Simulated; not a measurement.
# Emission and its phonon sideband, S = 19.5

A model of a colour centre with displaced harmonic modes; the modes are chosen for illustration and stand for no material. The left panel shows six vibrations and how strongly an electronic transition excites each, the right one the spectrum that follows, at 150 K and 300 K. The transition without any vibration lies at 3.994 eV (dashed).

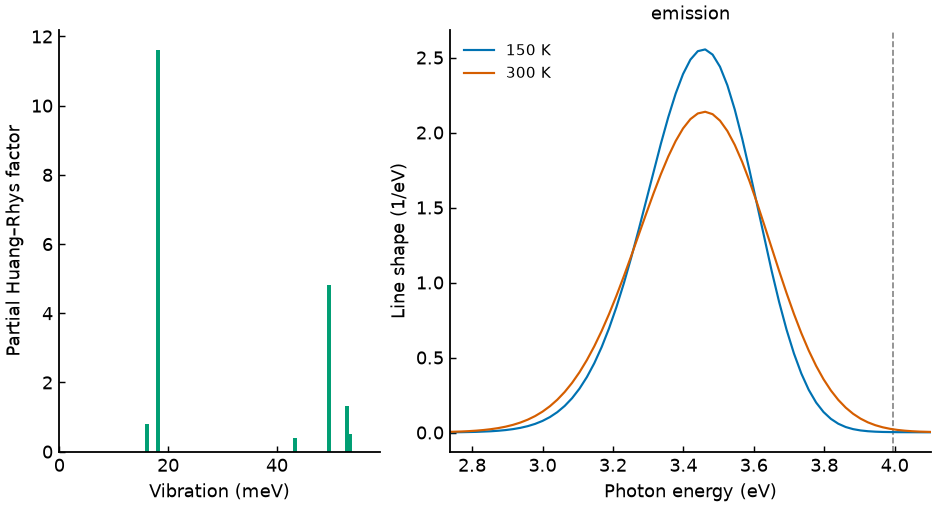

The Huang–Rhys factors add up to 19.46, the mean number of quanta that the transition leaves behind at low temperature. The mode at 49.6 meV carries the largest part of the relaxation energy, which is 0.58 eV in all. At absolute zero the zero-phonon line has a share exp(−19.46) = 3.5 × 10⁻⁹ of the line shape, before the factor of the photon energy that emission and absorption add, so the spectrum is all sideband. From 150 K to 300 K the emission's width at half height goes from 357 to 420 meV.

Values given without a source come from calculations.

Measured cost: 1.1 s on 1 thread of Arm Neoverse N1, shared host (sum-sidebands (post-processing)).
